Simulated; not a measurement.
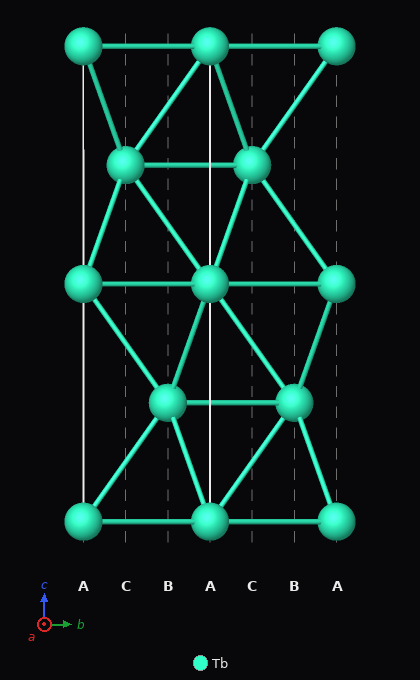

The picture looks along a close-packed row of the hexagonal mesh; c points upwards. The dashed lines mark the three columns A (0, 0), B (1/3, 2/3) and C (2/3, 1/3). The sequence starts with the first layer at or above the cell's origin.

System Tb (space group P6_3/mmc, No. 194); source of the atomic positions: the geometry relaxed at fixed volume with DFT PBE, scalar-relativistic, plane waves, PAW; the starting structure was generated, so it need not be a known form of this composition.

**Give the sequence of layers in one repeat, with element and column.**

Tb(A) – Tb(B) – Tb(A) – Tb(C) (four layers in 11.60 Å).

**Taking all atoms as equal spheres, what packing is it?**

As equal spheres, ABAC: a mixed close packing, (ch) in Jagodzinski's notation.

**What short polytype symbol fits?**

Polytype symbol 4H, Ramsdell's symbol (number of layers in the repeat and lattice).

The PBE fixed-volume relaxation behind this (4 atoms in its input) took 2.2 min of wall time on 2 threads (processor not recorded). The program was a development build.
